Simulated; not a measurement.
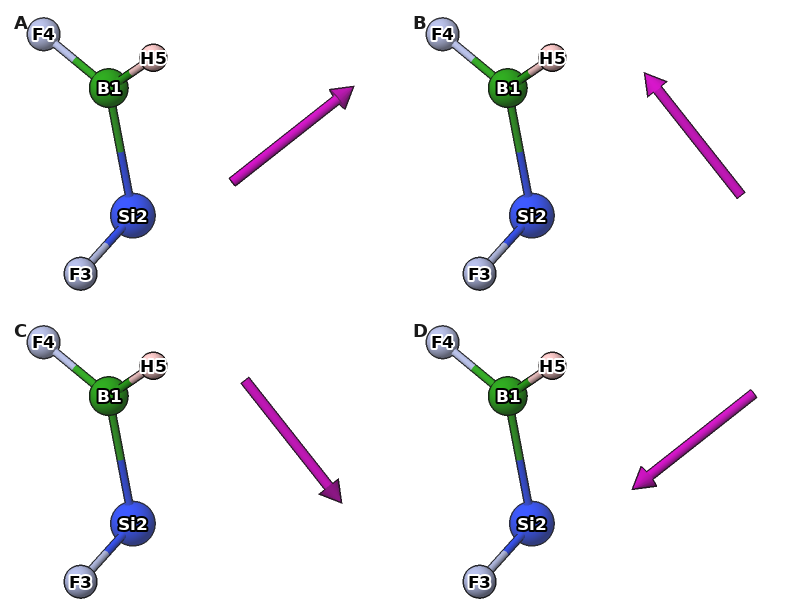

The same molecule four times, each with an arrow. The computed structure is the end point of a PBE0-D4/def2-TZVP optimisation. No frequency run is at hand to confirm it as a minimum. Method: RKS PBE0-D4/def2-TZVP.

### Which arrow points along the dipole moment, from the negative to the positive end?

A. The dipole moment is 0.96 D; it points from the side of F3 to the side of H5 (the outermost atoms at the two ends).

The PBE0-D4/def2-TZVP run behind this (5 atoms in its input) needed 19 s on 2 threads of Intel Xeon Platinum 8488C. The host was shared, and the program was a development build.
